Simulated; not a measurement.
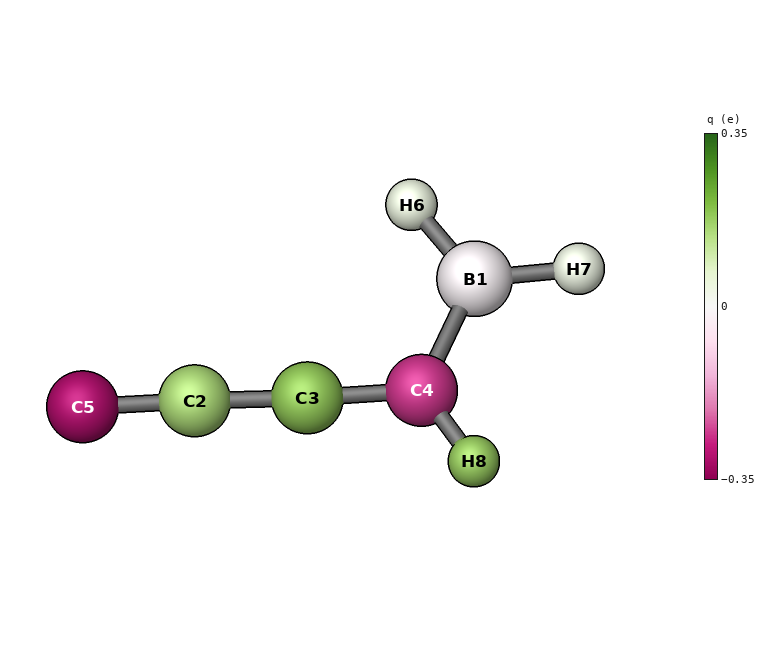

Atoms are coloured by their Mulliken charges. The geometry was computed by an optimisation with PBE0-D4/def2-TZVP. No frequency run is at hand to confirm it as a minimum. Level of theory: RKS PBE0-D4/def2-TZVP.

> Which atom carries the highest charge (most positive or least negative)?

C3 (0.18 e).

> And the lowest?

C5 (−0.30 e).

List the Mulliken charges.

| atom | value (e) |
| --- | --- |
| B1 | −0.02 |
| C2 | 0.15 |
| C3 | 0.18 |
| C4 | −0.26 |
| C5 | −0.30 |
| H6 | 0.04 |
| H7 | 0.03 |
| H8 | 0.17 |

Mulliken values depend strongly on the basis set and can even reverse the polarity of a bond.

The PBE0-D4/def2-TZVP run behind this (8 atoms in its input) took 41 s of wall time on 2 threads of Arm Neoverse V1. The host was shared, and the program was a development build.
